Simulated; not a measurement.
# Ionisation energy of 1T-MgI₂ under antimonene

1T-MgI₂ under antimonene between vacuum on both sides (PBE-D3(BJ), 12 × 12 k-points in the plane). The curve is the electrostatic potential energy of an electron, averaged over planes parallel to the surface; zero is the valence edge.

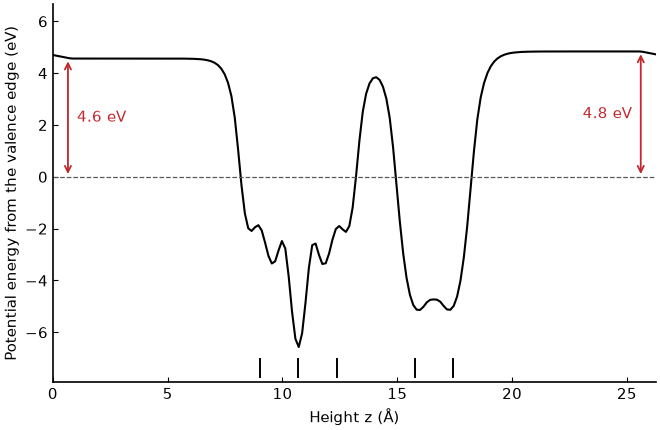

Away from the layers the potential is flat, and its height above the valence edge is the ionisation energy: 4.8 eV on the upper face and 4.6 eV on the lower one. The difference of 0.2 eV is the step that the slab's dipole makes between its two sides. The ticks at the foot mark the five atomic layers, 8.4 Å from the first to the last. Near the atoms the curve depends on how their cores are smoothed; only its flat parts count here. PBE puts the valence edge too high as a rule, so measured ionisation energies tend to be larger. Both sheets share one cell in the plane, so at least one of them is strained.

Unless a measurement is named, the values are calculated.

The run (SCF, bands and DOS, PBE-D3(BJ), MgSb2I2, 5 atoms, k-mesh 12×12×1, cutoff 420 eV) took 52 s on 2 threads of Intel Xeon at 2.70GHz, shared host.
